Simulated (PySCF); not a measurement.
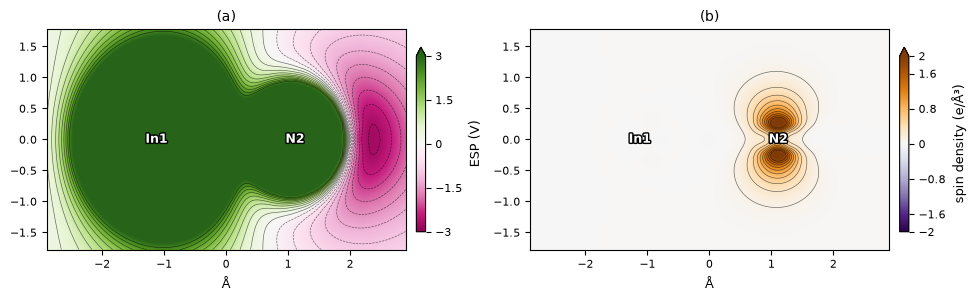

InN (triplet). (a) electrostatic potential; (b) spin density on a plane that holds the molecular axis.

Core potentials replace the inner electrons of In.

Level of theory: PBE0/cc-pVDZ(-PP), non-relativistic Hamiltonian with scalar-relativistic core potentials where named, at a bond length of 2.235 Å (PySCF 2.14.0).

| atom | x (Å) | y (Å) | z (Å) |
| --- | --- | --- | --- |
| In | 0.0000 | 0.0000 | -0.2428 |
| N | 0.0000 | 0.0000 | 1.9922 |

Q: What does the map show?

A: The plane passes through In and N nuclei.
The unpaired spin (2 electrons) lies mostly on N2 (about 1.9) and In1 (about 0.1), in electrons by Hirshfeld's partition.
Outside the dense part of the molecule the potential is most negative (−2.8 V) near N2.
